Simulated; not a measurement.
**Abstraction of F: SiH(SiH3)2F + Si(CH3)F2 → SiH(SiH3)2 + Si(CH3)F3**

Species: SiH(SiH3)2F, singlet; Si(CH3)F2, doublet; SiH(SiH3)2, doublet; Si(CH3)F3 (methyltrifluorosilane), singlet. A radical takes F: the energy is the difference in strength between two Si–F bonds in different surroundings.

Shapes, held fixed at every level: PBE0-D4/def2-TZVP. Programs: an electronic-structure code. The zero-point and thermal change to 298 K, harmonic and unscaled (PBE0-D4/def2-TZVP), is +0.6 kJ/mol.

```tsv
level	kind	ΔH(298 K) (kJ/mol)	less CCSD(T)/CBS estimate	core time (sum over the molecules)
PBE-D4/def2-TZVPP	GGA	-88.3	+13.4	23 s
B3LYP-D4/def2-TZVPP	global hybrid	-91.7	+10.0	39 s
BHLYP-D4/def2-TZVPP	global hybrid	-99.7	+2.0	30 s
PBE0-D4/def2-TZVPP	global hybrid	-97.7	+4.0	31 s
wB97M-V/def2-TZVPP	range-separated hybrid	-100.5	+1.2	93 s
wB97X-V/def2-TZVPP	range-separated hybrid	-93.1	+8.6	71 s
CCSD(T)/def2-TZVPP	coupled cluster or CI	-106.5	-4.8	13 min
CCSD(T)/CBS estimate	coupled cluster or CI	-101.7	0.0	16 min
```

The highest level, CCSD(T)/CBS estimate, gives ΔH(298 K) = -101.7 kJ/mol; the levels span -106.5 to -88.3. The column of differences is taken from that level and isn't an error. No measured value is set beside it here. Open shells run unrestricted unless RO is named. The CBS estimate extrapolates MP2 from def2-TZVPP and def2-QZVPP and adds CCSD(T) − MP2 in the triple-zeta set, cores frozen. Core time is wall time times threads, on shared x86 and Arm servers, and rough.

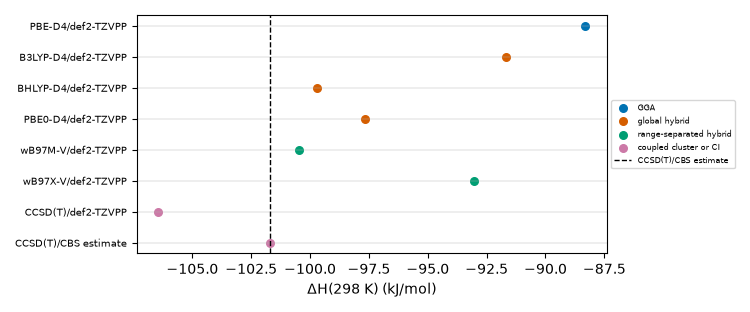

The values of the table, level by level.

Timing: 32 of the runs behind this (inputs of 7 to 11 atoms) took 1.6 s to 1.8 min of wall time each (median 4.2 s), on 2 to 4 threads of Arm Neoverse V2 (where recorded). Among them: PBE-D4/def2-TZVPP single point (4 runs), 1.6 to 2.5 s each; PBE0-D4/def2-TZVP vibrational analysis (4 runs), 61 s to 1.8 min each. This isn't a like-for-like benchmark. Some hosts were shared, and the program was a development build.
